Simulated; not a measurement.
**Se on Al(111): change of the work function**

Aim: the work function of Al(111) at several coverages of Se (fcc site), and the dipole that each adsorbate carries.

Main program and level: unnamed code; plane-wave DFT, PBE, built-in PAW.

### 1. Set-up

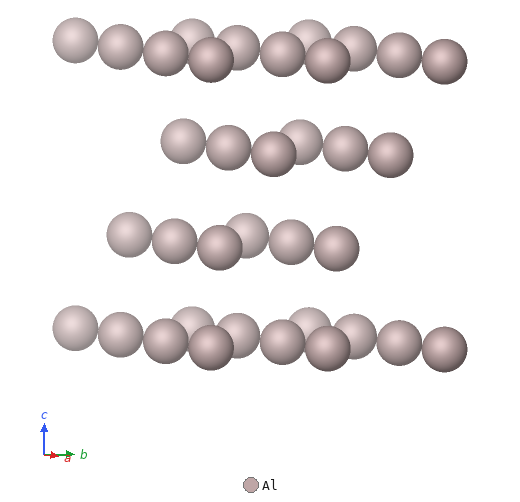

The cell as given, from the side, with the c axis up (aluminium light grey). 3×2×1 cells are drawn. Some periodic images of atoms are drawn too.

The cell holds 4 atoms: 4 Al. Its edges and angles: a = 2.864 Å, b = 2.864 Å, c = 25.015 Å, α = 90.0°, β = 90.0°, γ = 60.0°. Vacuum lies along c.

### 2. The clean slab

The bare slab comes first, as the zero from which every change is counted. The two lowest layers are held at bulk places and the upper ones relax. The dipole correction removes the false field that a one-sided slab makes across the periodic vacuum, so each face gets a flat vacuum level of its own.

File input.yaml:

```yaml
crystal:
  lattice:
    - [2.8637824638, 0.0, 0.0]
    - [1.4318912319, 2.4801083646, 0.0]
    - [0.0, 0.0, 25.0148057707]
  atoms:
    - { symbol: Al, position: [0.0, 0.0, 0.3597869231] }
    - { symbol: Al, position: [0.3333333333, 0.3333333333, 0.4532623077] }
    - { symbol: Al, position: [0.6666666667, 0.6666666667, 0.5467376923] }
    - { symbol: Al, position: [0.0, 0.0, 0.6402130769] }
kpoints:
  mp_grid: { grid: [12, 12, 1] }
hamiltonian:
  xc: pbe
scf:
  occupations: { method: fermi_dirac, width: 0.1 }
  convergence: { dr2_threshold: 1.0e-08 }
efield:
  axis: 3
  dipole_correction: true
  ramp_position: 0.97
  ramp_width: 0.06
relax:
  f_tol: 0.02
  max_steps: 60
  constraints: [{ sites: [0, 1] }]
output:
  write_potential: true
  write_density: true
  volumetric_format: npy
```

Launch:

```bash
> dft run input.yaml --threads 2 --pin off --max-ram 4096MiB --backend cpu --events-out ev --progress --plain --runs-dir out
```

Numbers of over 12 decimals in the logs are rounded to 6 here.

Output:

```text
Engine: dft, aarch64-unknown-linux-gnu
Pseudopotentials: kind: paw
Pseudopotential: Al, paw, valence charge 3, recommended cutoff 420 eV (normal), Al.paw
Functional definition: PBE
  parameter kappa = 0.804
  parameter beta = 0.066725
  exchange = pbe_x(kappa = kappa, mu = beta*pi^2/3)
  correlation = pbe_c(beta = beta)
Crystal: 4 atoms, lattice volume = 177.667 Å³
Basis set: ecut = 420 eV, 3467 PW (Γ), exchange–correlation on 40×40×360 points (8 copies of the dense FFT grid, shifted against one another)
Bands: 10, of which v1, the nominal top of the filled ones, is band 6 counted from 1 (5 counted from 0)
Symmetry: 6 space group operations
k-points: 19 of 144 (time reversal used)
Non-local potential: Al, projectors of the file, l = 0: 2, l = 1: 2, l = 2: 1
PAW form: soft (Blöchl's): semilocal exchange-correlation on the pseudo side does not see the compensation charge
PAW one-centre angular grid: Al, 110 points (default); XC on 64 Gauss nodes
Initial density: superposition of atomic densities (neutral atoms: chi_scale 0, normalization atom), corrected by the library's trained network
Initial wavefunctions: pseudopotential atomic-orbital guess
Functional: x = pbe(κ = 0.804, μ = 0.219515), c = pbe(β = 0.066725)
SCF iter   1: F=—  HF=-2149.281065 eV  |F-HF|=—  |Δ(HF+E_count)|=         —  Δρ=1.37e-3  dr2=4.13e-2  ethr=1.77e-3  p=-0.000 e·Å  D=-1.79e-14 V/Å  ΔV_dip=0.00 eV  dr2_dipole=1.23e-6  V_vac-E_F(+/−)=3.96/3.96 eV  ⟨swp⟩=8.2  Hψ=1709  notcnv=0
efield: sawtooth ramp at fractional position 0.9700 (set: `efield.ramp_position`, or a place that a band, a saddle search or an elastic batch's reference lends), width 0.0600; the density the first Hamiltonian is built on has a dipole p = -0.000 e·Å; the dipole correction subtracts the counter field D = -1.79e-14 V/Å, which shifts the + side's vacuum level by +0.00 eV against the − side's; the planar-averaged density in the ramp window peaks in size at 6.8e-6 e/Å³
preconditioner: auto → LDOS  [metal: Δε(μ)=0.035 eV  Ē_g=6.481 eV  σ=0.100 eV  W_gap=0.09  n_scr=12 (ndim 8)  ℏωp=9.7 eV  f_vac=0.517  D(μ)=1.93/eV (n_scr^D=10)  β→1.0]
SCF iter   2: F=—  HF=-2149.278663 eV  |F-HF|=—  |Δ(HF+E_count)|=   2.40e-3  Δρ=4.15e-4  dr2=5.50e-4  ethr=3.44e-4  p=-0.000 e·Å  D=-2.16e-5 V/Å  ΔV_dip=0.00 eV  dr2_dipole=9.75e-7  V_vac-E_F(+/−)=4.05/4.05 eV  ⟨swp⟩=1.4  Hψ=364  notcnv=0
SCF iter   3: F=—  HF=-2149.278781 eV  |F-HF|=—  |Δ(HF+E_count)|=   1.18e-4  Δρ=1.46e-4  dr2=1.74e-4  ethr=4.59e-6  p=-0.000 e·Å  D=-1.14e-5 V/Å  ΔV_dip=0.00 eV  dr2_dipole=2.68e-9  V_vac-E_F(+/−)=4.05/4.05 eV  ⟨swp⟩=2.3  Hψ=349  notcnv=0
SCF iter   4: F=—  HF=-2149.278775 eV  |F-HF|=—  |Δ(HF+E_count)|=   6.25e-6  Δρ=2.72e-5  dr2=6.01e-6  ethr=1.45e-6  p=-0.000 e·Å  D=-4.98e-6 V/Å  ΔV_dip=0.00 eV  dr2_dipole=2.20e-9  V_vac-E_F(+/−)=4.05/4.05 eV  ⟨swp⟩=2.6  Hψ=311  notcnv=0
SCF iter   5: F=—  HF=-2149.278723 eV  |F-HF|=—  |Δ(HF+E_count)|=   5.25e-5  Δρ=8.22e-6  dr2=2.22e-7  ethr=5.01e-8  p=-0.000 e·Å  D=-2.02e-6 V/Å  ΔV_dip=0.00 eV  dr2_dipole=6.48e-11  V_vac-E_F(+/−)=4.05/4.05 eV  ⟨swp⟩=2.3  Hψ=315  notcnv=0
SCF iter   6: F=—  HF=-2149.278723 eV  |F-HF|=—  |Δ(HF+E_count)|=   3.20e-7  Δρ=1.90e-6  dr2=2.67e-8  ethr=1.85e-9  p=-0.000 e·Å  D=-6.66e-7 V/Å  ΔV_dip=0.00 eV  dr2_dipole=4.13e-15  V_vac-E_F(+/−)=4.05/4.05 eV  ⟨swp⟩=2.4  Hψ=314  notcnv=0
SCF iter   7: F=-2149.278723 eV  HF=-2149.278723 eV  |F-HF|=4.15e-9  |Δ(HF+E_count)|=   1.70e-8  Δρ=3.92e-7  dr2=9.37e-10  ethr=8.33e-11  p=-0.000 e·Å  D=-7.30e-8 V/Å  ΔV_dip=0.00 eV  dr2_dipole=1.46e-13  V_vac-E_F(+/−)=4.05/4.05 eV  ⟨swp⟩=9.1  Hψ=1233  notcnv=0
SCF 1 converged in 7 iterations: F = -2149.278723 eV  dr2 = 9.37e-10
  greatest PAW one-centre occupation: 0.462 electrons in one spin orbital (limit 2), on the Al atom at site 0 (counted from 0), in its partial waves of l = 0
relax step   1: F+E_penalty+E_count = -2149.27872285 eV  Δ(F+E_penalty+E_count) = +0.000e0 eV  max|allowed force component| = 1.320e-1 eV/Å  Δτ_max = 0.0000 Å  (7 SCF iters, accepted)
Initial density: handed on by an earlier stage of this run
Initial wavefunctions: those handed on with the density
iter 1 solved again at ethr=3.27e-4 eV; its pass at ethr=3.10e-3 eV (dr2=3.92e-2 eV) is discarded
SCF iter   1: F=—  HF=-2149.285072 eV  |F-HF|=—  |Δ(HF+E_count)|=         —  Δρ=1.34e-3  dr2=3.83e-2  ethr=3.27e-4  p=-0.000 e·Å  D=-7.52e-8 V/Å  ΔV_dip=0.00 eV  dr2_dipole=4.72e-3  V_vac-E_F(+/−)=4.05/4.05 eV  ⟨swp⟩=1.2  Hψ=1170  notcnv=0
efield: sawtooth ramp at fractional position 0.9700 (set: `efield.ramp_position`, or a place that a band, a saddle search or an elastic batch's reference lends), width 0.0600; the density the first Hamiltonian is built on has a dipole p = -0.000 e·Å; the dipole correction subtracts the counter field D = -7.52e-8 V/Å, which shifts the + side's vacuum level by +0.00 eV against the − side's; the planar-averaged density in the ramp window peaks in size at 1.7e-7 e/Å³
preconditioner: auto → LDOS  [metal: Δε(μ)=0.063 eV  Ē_g=6.503 eV  σ=0.100 eV  W_gap=0.15  n_scr=12 (ndim 8)  ℏωp=9.7 eV  f_vac=0.521  D(μ)=1.95/eV (n_scr^D=10)  β→1.0]
SCF iter   2: F=—  HF=-2149.281980 eV  |F-HF|=—  |Δ(HF+E_count)|=   3.09e-3  Δρ=4.25e-4  dr2=1.25e-3  ethr=3.19e-4  p=0.000 e·Å  D=1.82e-7 V/Å  ΔV_dip=-0.00 eV  dr2_dipole=2.59e-4  V_vac-E_F(+/−)=4.03/4.03 eV  ⟨swp⟩=2.1  Hψ=258  notcnv=0
SCF iter   3: F=—  HF=-2149.281849 eV  |F-HF|=—  |Δ(HF+E_count)|=   1.31e-4  Δρ=1.92e-4  dr2=2.96e-4  ethr=1.04e-5  p=0.000 e·Å  D=6.48e-5 V/Å  ΔV_dip=-0.00 eV  dr2_dipole=1.61e-6  V_vac-E_F(+/−)=4.02/4.02 eV  ⟨swp⟩=2.4  Hψ=337  notcnv=0
SCF iter   4: F=—  HF=-2149.281822 eV  |F-HF|=—  |Δ(HF+E_count)|=   2.67e-5  Δρ=2.12e-5  dr2=3.32e-6  ethr=2.46e-6  p=0.000 e·Å  D=8.41e-5 V/Å  ΔV_dip=-0.00 eV  dr2_dipole=8.88e-8  V_vac-E_F(+/−)=4.02/4.02 eV  ⟨swp⟩=2.3  Hψ=272  notcnv=0
SCF iter   5: F=—  HF=-2149.281817 eV  |F-HF|=—  |Δ(HF+E_count)|=   5.30e-6  Δρ=7.09e-6  dr2=1.97e-7  ethr=2.77e-8  p=0.000 e·Å  D=7.28e-5 V/Å  ΔV_dip=-0.00 eV  dr2_dipole=1.99e-8  V_vac-E_F(+/−)=4.02/4.02 eV  ⟨swp⟩=2.4  Hψ=343  notcnv=0
SCF iter   6: F=—  HF=-2149.281817 eV  |F-HF|=—  |Δ(HF+E_count)|=   1.41e-7  Δρ=1.36e-6  dr2=1.11e-8  ethr=1.64e-9  p=0.000 e·Å  D=6.54e-5 V/Å  ΔV_dip=-0.00 eV  dr2_dipole=2.37e-11  V_vac-E_F(+/−)=4.02/4.02 eV  ⟨swp⟩=2.5  Hψ=297  notcnv=0
SCF iter   7: F=-2149.281817 eV  HF=-2149.281817 eV  |F-HF|=2.26e-9  |Δ(HF+E_count)|=   5.33e-9  Δρ=3.42e-7  dr2=9.00e-10  ethr=8.33e-11  p=0.000 e·Å  D=6.31e-5 V/Å  ΔV_dip=-0.00 eV  dr2_dipole=5.33e-14  V_vac-E_F(+/−)=4.02/4.02 eV  ⟨swp⟩=9.1  Hψ=1236  notcnv=0
SCF 2 converged in 7 iterations: F = -2149.281817 eV  dr2 = 9.00e-10
  greatest PAW one-centre occupation: 0.463 electrons in one spin orbital (limit 2), on the Al atom at site 3 (counted from 0), in its partial waves of l = 0
relax step   2: F+E_penalty+E_count = -2149.28181683 eV  Δ(F+E_penalty+E_count) = -3.094e-3 eV  max|allowed force component| = 5.697e-2 eV/Å  Δτ_max = 0.0619 Å  (7 SCF iters, accepted)
SCF iter   1: F=—  HF=-2149.282212 eV  |F-HF|=—  |Δ(HF+E_count)|=         —  Δρ=2.15e-4  dr2=1.06e-3  ethr=4.10e-5  p=0.000 e·Å  D=6.31e-5 V/Å  ΔV_dip=-0.00 eV  dr2_dipole=1.83e-4  V_vac-E_F(+/−)=4.02/4.02 eV  ⟨swp⟩=2.3  Hψ=665  notcnv=0
efield: sawtooth ramp at fractional position 0.9700 (set: `efield.ramp_position`, or a place that a band, a saddle search or an elastic batch's reference lends), width 0.0600; the density the first Hamiltonian is built on has a dipole p = 0.000 e·Å; the dipole correction subtracts the counter field D = 6.31e-5 V/Å, which shifts the + side's vacuum level by -0.00 eV against the − side's; the planar-averaged density in the ramp window peaks in size at 5.2e-8 e/Å³
preconditioner: auto → LDOS  [metal: Δε(μ)=0.068 eV  Ē_g=6.492 eV  σ=0.100 eV  W_gap=0.16  n_scr=12 (ndim 8)  ℏωp=9.7 eV  f_vac=0.520  D(μ)=1.91/eV (n_scr^D=10)  β→1.0]
SCF iter   2: F=—  HF=-2149.282106 eV  |F-HF|=—  |Δ(HF+E_count)|=   1.05e-4  Δρ=1.28e-4  dr2=8.40e-5  ethr=8.82e-6  p=0.000 e·Å  D=7.97e-5 V/Å  ΔV_dip=-0.00 eV  dr2_dipole=8.18e-7  V_vac-E_F(+/−)=4.02/4.02 eV  ⟨swp⟩=1.6  Hψ=363  notcnv=0
SCF iter   3: F=—  HF=-2149.282096 eV  |F-HF|=—  |Δ(HF+E_count)|=   1.06e-5  Δρ=2.29e-5  dr2=9.96e-6  ethr=7.00e-7  p=-0.000 e·Å  D=-1.38e-5 V/Å  ΔV_dip=0.00 eV  dr2_dipole=1.95e-6  V_vac-E_F(+/−)=4.02/4.02 eV  ⟨swp⟩=2.7  Hψ=381  notcnv=0
SCF iter   4: F=—  HF=-2149.282096 eV  |F-HF|=—  |Δ(HF+E_count)|=   1.92e-7  Δρ=5.61e-6  dr2=6.74e-7  ethr=8.30e-8  p=-0.000 e·Å  D=-3.55e-5 V/Å  ΔV_dip=0.00 eV  dr2_dipole=1.17e-7  V_vac-E_F(+/−)=4.02/4.02 eV  ⟨swp⟩=1.4  Hψ=224  notcnv=0
SCF iter   5: F=-2149.282096 eV  HF=-2149.282096 eV  |F-HF|=7.79e-9  |Δ(HF+E_count)|=   4.76e-8  Δρ=9.72e-7  dr2=3.57e-9  ethr=8.33e-11  p=-0.000 e·Å  D=-4.17e-5 V/Å  ΔV_dip=0.00 eV  dr2_dipole=4.91e-10  V_vac-E_F(+/−)=4.02/4.02 eV  ⟨swp⟩=8.5  Hψ=1456  notcnv=0
SCF 3 converged in 5 iterations: F = -2149.282096 eV  dr2 = 3.57e-9
  greatest PAW one-centre occupation: 0.463 electrons in one spin orbital (limit 2), on the Al atom at site 0 (counted from 0), in its partial waves of l = 0
relax step   3: F+E_penalty+E_count = -2149.28209604 eV  Δ(F+E_penalty+E_count) = -2.792e-4 eV  max|allowed force component| = 2.389e-3 eV/Å  Δτ_max = 0.0093 Å  (5 SCF iters, accepted)
NSCF: frozen V_eff on 19 k-points
the band table was solved once a step of the walk had ended and its energy, with any forces and stress, was formed, with the checks that follow a solve (2035 applications of the Hamiltonian). They found nothing against the state; the energy, forces and stress were not computed again (output.eigenvalues in the input reference)
WARN: The input density's exchange-correlation potential varies sharply where the density is thin. Do not read a vacuum level from v_tot or v_xc, or from such a field of the output density. On a cell that repeats whose density bears no net charge and no dipole along the vacuum's axis use v_es (v_loc + v_h of the components); under efield.dipole_correction with no amplitude use v_es + v_field, which holds any external [...]
SCF converged after 5 iterations
Free energy (F): -2149.282096 eV
Harris-Foulkes:  -2149.282096 eV  (|F-HF|=7.79e-9)
Internal energy: -2149.219587 eV  (E = F + TS)
E sigma→0 (E₀):  -2149.250841 eV
Entropy (-TS):   -0.062509 eV (-15.627 meV/atom)
Fermi energy:    0.479266 eV
Dipole field:    D = -0.000073 V/Å  (p = -0.000072 e·Å, saw-weighted, corrected)
Work function:   Φ+ = 4.0205 eV   Φ− = 4.0187 eV
Levels:          The Fermi level and band energies are counted from a zero that moves with the ramp; work functions are not
--- Per-component energies (eV) ---
  E_band       = -44.413710
  E_kinetic    = 87.546440
  E_local      = -3014.590194  (includes V_loc(G=0)·N_el)
  E_nonlocal   = 41.703702
  E_hartree    = 1484.218628
  E_xc         = -156.809171
  E_vxc        = -112.957825  (∫ρ·V_xc dr)
  E_paw        = -1869.225999  (= ΣΔE_a)
  E_vpaw       = -14.554873  (= ΣTr[D̂ρ^β])
  E_aug_tail   = -0.000009  (compensation charges beyond the density's cutoff)
  E_efield     = 0.000000  (sawtooth field / dipole correction)
  E_vefield    = -0.000024  (∫n·V_field dr)
  E_ewald      = 1277.937017
  E_smearing   = -0.062509  (= −TS)
  E_closure    = -0.000000  (closes the sum)
  Σ components = -2149.282096   (vs F -2149.282096, Δ=0.00e0)
--- Forces (eV/Å), atoms counted from 1 ---
  atom   1  Al    -0.00000000     0.00000000     0.01001900
  atom   2  Al    -0.00000000     0.00000000    -0.01099822
  atom   3  Al     0.00000000    -0.00000000    -0.00139935
  atom   4  Al    -0.00000000    -0.00000000     0.00238930
  max |Σ_I F_I| component: 1.07e-5 eV/Å
--- Band table (eV; the first three rows and the last of 19) ---
  k-point 0: bands = ["-10.3221", "-9.2285", "-7.6200", "-5.3461", "-2.8883", "0.0394", "2.5925", "4.0136", "4.4355", "5.4494"]
  k-point 1: bands = ["-10.1555", "-9.0628", "-7.4556", "-5.1818", "-2.7320", "0.1950", "2.7478", "4.1769", "4.6017", "5.6108"]
  k-point 2: bands = ["-9.6568", "-8.5668", "-6.9634", "-4.6912", "-2.2635", "0.6555", "3.1920", "4.6420", "5.0801", "5.6506"]
  k-point 18: bands = ["-2.6054", "-2.5276", "-2.5272", "-1.6010", "-1.5972", "-1.4746", "-0.1635", "-0.1632", "0.8321", "2.3628"]
--- Relaxed structure (3 steps of the walk, 3 accepted, 0 SCFs on fresh bases) ---
  F+E_penalty+E_count = -2149.28209604 eV   max|allowed force component| = 2.389e-3 eV/Å
  atoms:
    - { symbol: Al, position: [0.0, 0.0, 0.3597869231] }
    - { symbol: Al, position: [0.333333, 0.333333, 0.453262] }
    - { symbol: Al, position: [0.666667, 0.666667, 0.544636] }
    - { symbol: Al, position: [0, 0, 0.637923] }
```

The job ended after 5.8 s (2 threads of Arm Neoverse V1, shared host; peak memory 0.35 GiB).

Step by step:

```csv
step,energy less that of the first step (eV),largest force component (eV/Å)
1,0.0000,0.1320
2,-0.0031,0.0570
3,-0.0034,0.0024
```

The run keeps the 6 symmetry operations that it works with, so distortions that break them were not tested.

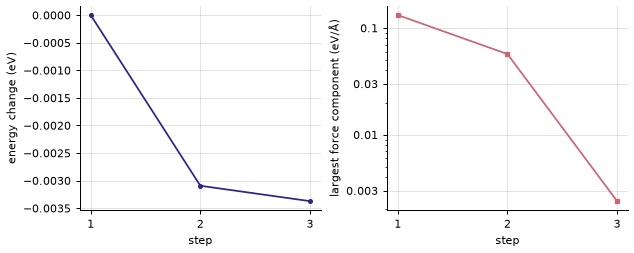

Energy and largest force along the relaxation.

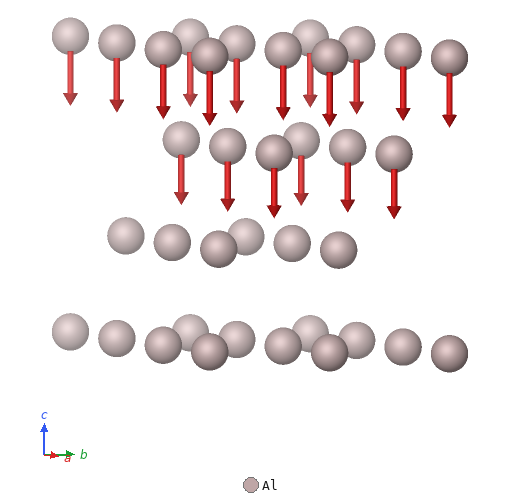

Displacements in the relaxation, exaggerated; the longest in the cell stands for 0.06 Å. 3×2×1 cells are drawn. Some periodic images of atoms are drawn too.

The atoms that moved most (Å):

```csv
atom,dx,dy,dz,length
Al4,0.000,0.000,-0.057,0.057
Al3,0.000,0.000,-0.053,0.053
```

Final coordinates:

```cif
data_structure
_symmetry_space_group_name_H-M 'P 1'
_symmetry_Int_Tables_number 1
_cell_length_a 2.8638
_cell_length_b 2.8638
_cell_length_c 25.0148
_cell_angle_alpha 90.000
_cell_angle_beta 90.000
_cell_angle_gamma 60.000
_cell_volume 177.67
loop_
_atom_site_label
_atom_site_type_symbol
_atom_site_fract_x
_atom_site_fract_y
_atom_site_fract_z
_atom_site_occupancy
Al1 Al 0.00000 0.00000 0.35979 1
Al2 Al 0.33333 0.33333 0.45326 1
Al3 Al 0.66667 0.66667 0.54464 1
Al4 Al 0.00000 0.00000 0.63792 1
```

This step gave:

| Item | Value |
| --- | --- |
| energy at zero smearing | -2149.2508 eV |
| work function, upper face | 4.021 eV |
| dipole along the normal | -7.20e-5 e·Å |

Running mean over 2.338 Å of the planar mean; the ramp of the sawtooth is left out. The electron's electrostatic potential energy less the Fermi level by z:

| z (Å) | electron's electrostatic potential energy less the Fermi level (eV) |
| --- | --- |
| 4 | 4.02 |
| 5 | 4.01 |
| 6 | 3.92 |
| 7 | 2.91 |
| 8 | -1.37 |
| 9 | -4.40 |
| 10 | -4.58 |
| 11 | -4.61 |
| 12 | -4.78 |
| 13 | -4.77 |
| 14 | -4.62 |
| 15 | -4.59 |
| 16 | -4.37 |
| 17 | -1.17 |
| 18 | 3.02 |
| 19 | 3.93 |
| 20 | 4.01 |
| 21 | 4.02 |

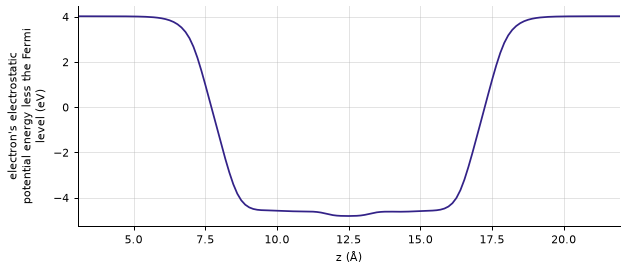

Electron's electrostatic potential energy less the Fermi level, plotted against z.

The relaxation took 3 steps and lowered the energy by 0.0034 eV; the largest force on the free atoms ends at 0.0024 eV/Å.

The work function of the upper face is 4.02 eV.

(Part 1 of 4 ends here.)

[Logs are printed without paths, hosts, clocks, repeated set-up lines and the standing remarks that a program may print on its own settings, such as how far it seeks lower states.]

[Hosts, paths, dates, database ids (printed as entryN), source tags and the programs' standing remarks are cut or masked in the printed files.]

[Maps of the electrostatic potential energy from the program leave out the sawtooth potential of an applied field or a dipole correction, so their vacuum need not be flat; planar profiles and work functions include it.]
